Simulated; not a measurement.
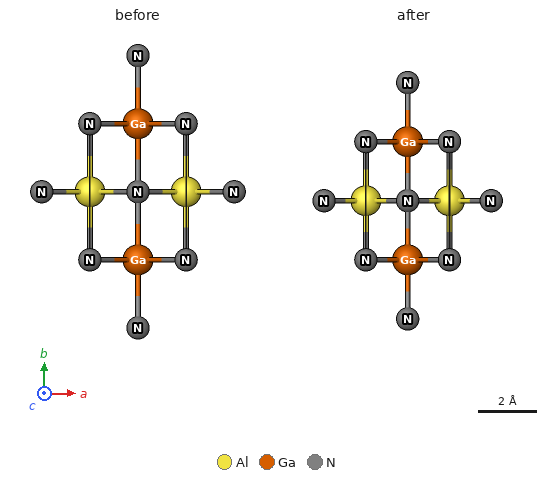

The structure of a crystal of Al5GaN6 (a generated structure, set up in Pmmm) (coarse preliminary run) before (left) and after (right) a relaxation, at one scale.

The picture is a ball-and-stick view of the cell of the calculation, seen along the c axis.

Computed with DFT PBE, scalar-relativistic, plane waves, PAW.

The input:
```yaml
crystal:
  lattice:
    - [3.34195383, 0.0, 0.0]
    - [0.0, 4.72623642, 0.0]
    - [0.0, 0.0, 10.02586148]
  atoms:
    - { symbol: Al, position: [0.0, 0.5, 0.83333333] }
    - { symbol: Al, position: [0.0, 0.5, 0.16666667] }
    - { symbol: Al, position: [0.5, 0.0, 0.33333333] }
    - { symbol: Al, position: [0.0, 0.5, 0.5] }
    - { symbol: Al, position: [0.5, 0.0, 0.66666667] }
    - { symbol: Ga, position: [0.5, 0.0, 0.0] }
    - { symbol: "N", position: [0.0, 0.0, 0.83333333] }
    - { symbol: "N", position: [0.5, 0.5, 0.0] }
    - { symbol: "N", position: [0.0, 0.0, 0.16666667] }
    - { symbol: "N", position: [0.5, 0.5, 0.33333333] }
    - { symbol: "N", position: [0.0, 0.0, 0.5] }
    - { symbol: "N", position: [0.5, 0.5, 0.66666667] }
basis:
  ecutwfc: 420
kpoints:
  mp_grid: { grid: [6, 4, 2] }
hamiltonian:
  xc: pbe
scf:
  occupations: { method: gaussian, width: 0.1 }
  lower_state_search: "off"
output:
  forces: true
  stress: true
  eigenvalues: true
relax:
  adjacent_minimum: "off"
  f_tol: 0.04
  max_steps: 70
  cell: { stress_tol: 0.4 }
```

Command:
```bash
dft run input.yaml --threads 1 --pin off --max-ram 2560MiB --backend cpu --events-out ev --progress --plain --runs-dir out
```

What changed between the two?

Answer. The largest moves relative to the cell, 0.065 Å, are those of N7 and N9. N9 goes along +c. By element the largest moves are N 0.065 Å, Al 0.025 Å. Ga stays in place. The drawn cell changes as follows: a 3.342 → 2.903 Å (−13.1 %), b 4.726 → 4.103 Å (−13.2 %), c 10.026 → 8.717 Å (−13.1 %); the volume changes by −34.4 %. Near-neighbour distances that change, for instance: Al3–N9 2.363 → 2.023 Å, Al1–N12 2.363 → 2.044 Å, Ga6–N8 2.363 → 2.051 Å, Al1–N7 2.363 → 2.052 Å. Bond angles that change, for instance: N7–Ga6–N7 90.0° → 87.4°, N7–Ga6–N9 90.0° → 92.6°, Ga6–N9–Ga6 90.0° → 87.4°. The space group stays Pmmm (No. 47). After 7 accepted moves (9 points after the start) the energy has fallen by 872 meV per atom. Largest force component: 0.55 eV/Å at the start, 0.0016 eV/Å at the end. The pressure goes from −41.70 to 0.00 GPa. The SCF was repeated twice at an unchanged geometry on a basis and grid sized afresh for the cell, which shifted the energy by 2.5 meV per atom at most.

Run time: the PBE cell relaxation behind this (12 atoms in its input) needed 1.8 min of wall time on one thread of Arm Neoverse V1, with a peak memory of 0.45 GiB. The host was shared, so the time is rough. The program was a development build.
